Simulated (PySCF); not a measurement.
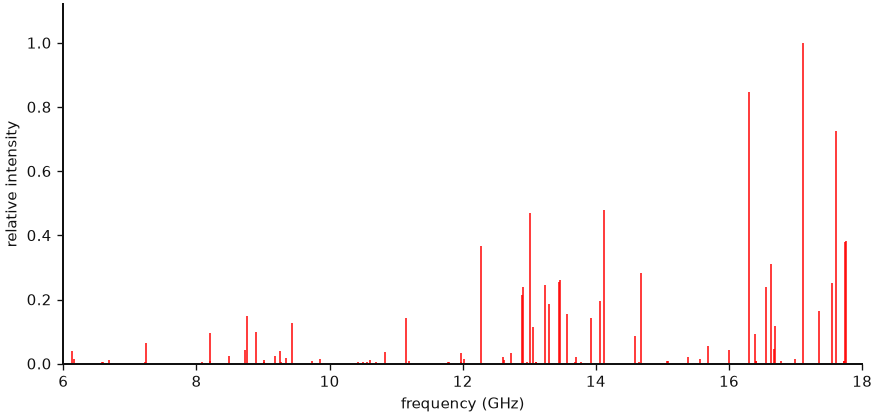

Simulated rotational absorption lines between 6 and 18 GHz at 10 K: rigid rotor with the equilibrium constants and dipole of one optimised conformer (PBE0-D3(BJ)/def2-SVP, PySCF), commonest isotopes; no centrifugal distortion, hyperfine structure, internal rotation or nuclear-spin weights; lines within 1 MHz of each other are summed.

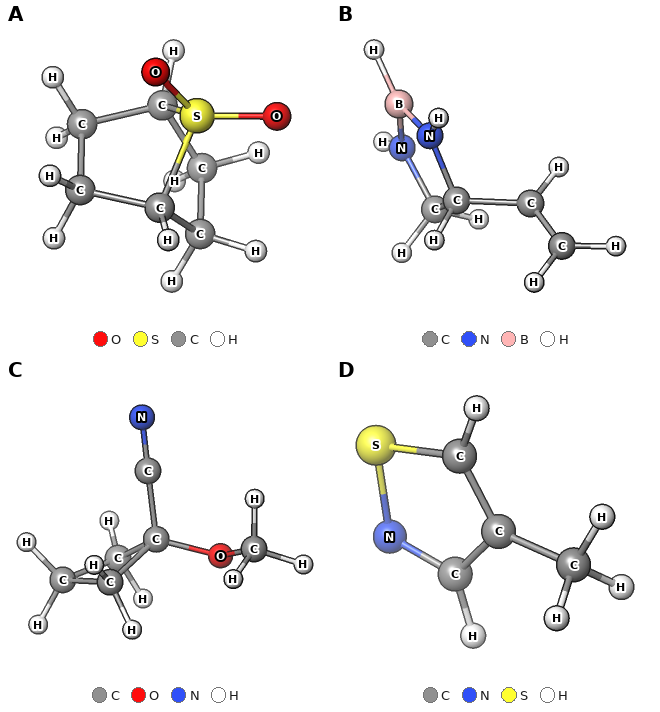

**Which molecule gives this spectrum? Choose among the lettered structures.**

Structure D, C₄H₅NS (4-methylisothiazole), SMILES Cc1cnsc1. Rotational constants A, B, C = 7.360, 2.514, 1.896 GHz, |μa|, |μb|, |μc| = 2.32, 1.57, 0.02 D.

Caveats: coarse grid, loose stop and no frequency check, small forces are noise and the end may be a saddle.

Cost: 4 timed runs behind this (PBE0-D3(BJ)/def2-SVP geometry optimisation; inputs of 11 to 19 atoms) took 87 s to 7.2 min of wall time each, on one thread of Intel Xeon at 2.5 GHz. The hosts were shared with other jobs, which can slow a run.
